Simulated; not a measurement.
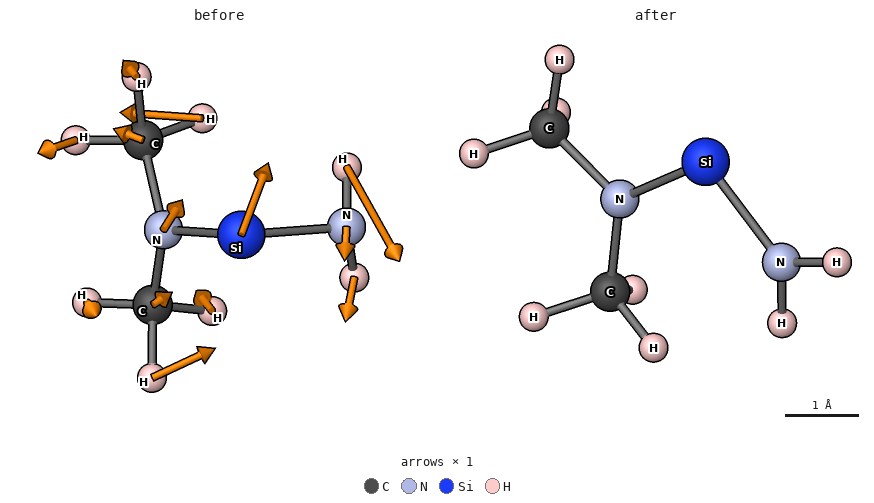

The structure of C2H8N2Si (coarse preliminary run) before (left) and after (right) a relaxation, at one scale. The orange arrows give the displacements, at their true length.

Style: ball-and-stick. Shown at a tilt.

The start comes from a force field.

Computed with an electronic-structure code, RKS PBE-D4/def2-SVP. (force threshold 0.03 eV/Å; at most 200 steps)

**Describe what moved and what it gained.**

An H atom moves most after the best rigid fit: 2.06 Å. By element the largest moves are H 2.06 Å, Si 1.25 Å, N 0.67 Å, C 0.50 Å. Among the contacts that change: N–Si 1.636 → 1.746 Å, C–N 1.402 → 1.448 Å, C–H 1.079 → 1.115 Å, H–N 0.995 → 1.022 Å. Among the angles between lasting bonds that change: Si–N–H 111.8° → 129.8°, H–N–H 99.7° → 111.3°, Si–N–H 108.1° → 118.8°. Among other motions, groups turn about C–N by about 25°. Over 17 geometry steps the energy falls by 54.0 kcal/mol. The largest force component goes from 3.7 to 0.01 eV/Å.

Run time: a run of the calculation behind this (13 atoms in its input) took 27 s of wall time on 4 threads of Arm Neoverse V1. The command was `dft run in.yaml --threads 4 --pin off --events-out ev --progress --plain --max-ram 10444MiB`. The host was shared, and the program was a development build.
